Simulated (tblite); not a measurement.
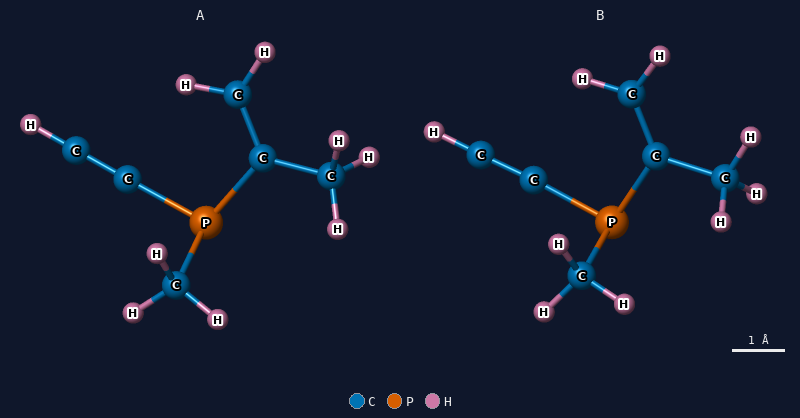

Two geometries of C₆H₉P, drawn at one scale. One is the start of a relaxation, the other its converged end. Style: ball-and-stick. Shown at a tilt.

All numbers below come from tblite, GFN2-xTB geometry optimisation, gas phase. 

Which of the two is the end point?

Structure B is the relaxed one. Over 103 geometry steps the energy falls by 0.696 eV. The atom that moves furthest after the best rigid fit is an H atom (0.77 Å). By element the largest moves are H 0.77 Å, P 0.24 Å, C 0.23 Å. Among the contacts that change: C–P 1.840 → 1.768 Å, C–H 1.132 → 1.088 Å, C–H 1.104 → 1.077 Å, C–C 1.477 → 1.499 Å. Bond angles that change, for instance: C–P–C 110.6° → 97.8°, P–C–C 122.1° → 113.3°, P–C–C 114.8° → 123.5°. Groups turn about C–C by about 40°. The run took 0.62 s on 1 thread of Arm Neoverse V1, on a shared host.
